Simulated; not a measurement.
# Layer-resolved density of states of F/Ni(100)

The density of states of F/Ni(100), projected onto the atoms of each layer (PBE, 6 × 6 k-points in the plane). Symbols along the top name the layers, the dashed line is the Fermi level. The brightest or darkest 1 % of values share one colour.

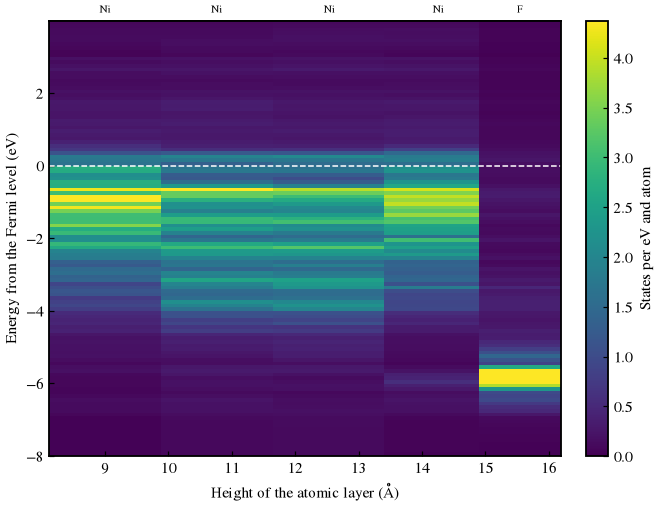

The filled F states in this window gather around −5.9 eV: 74 % of them lie within 0.75 eV of it. Within 1 eV of the Fermi level the Ni layer at 9.0 Å has the most states, 2.03 per eV and atom, and the F layer at 15.5 Å (one atom a cell, where full layers have four) the fewest, 0.17. There is one F atom to 24.8 Å² of surface. F sits on the upper face alone, in hollows; whether it would rather sit elsewhere isn't told here. The lower face is bare.

Unless a measurement is named, the values are calculated.

Measured cost: 14 min on 4 threads of Arm Neoverse V1, shared host (relaxation of atoms and DOS, PBE, spin-polarised, Ni16F, 17 atoms, k-mesh 6×6×1, cutoff 420 eV).
